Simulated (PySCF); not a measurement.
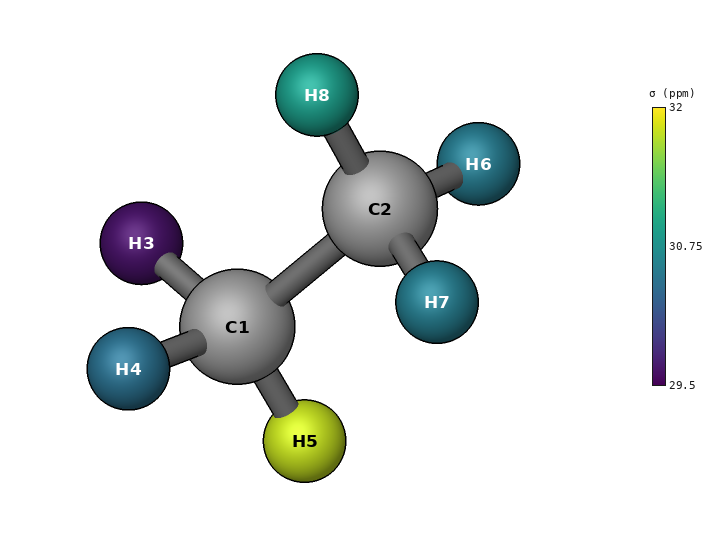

Atoms are coloured by their isotropic NMR shieldings (H only, the others grey). Geometry: a frame of a GFN2-xTB molecular-dynamics simulation, not a minimum. Method: GIAO PBE0/pcSseg-1 NMR shielding, non-relativistic, gas phase (PySCF 2.14.0).

List the isotropic NMR shieldings of the H atoms.

| atom | σ (ppm) |
| --- | --- |
| H3 | 29.63 |
| H4 | 30.42 |
| H5 | 31.78 |
| H6 | 30.53 |
| H7 | 30.55 |
| H8 | 30.89 |

The PBE0/pcSseg-1 NMR shielding run behind this (8 atoms in its input) took 4.9 s of wall time on one thread (processor not recorded).
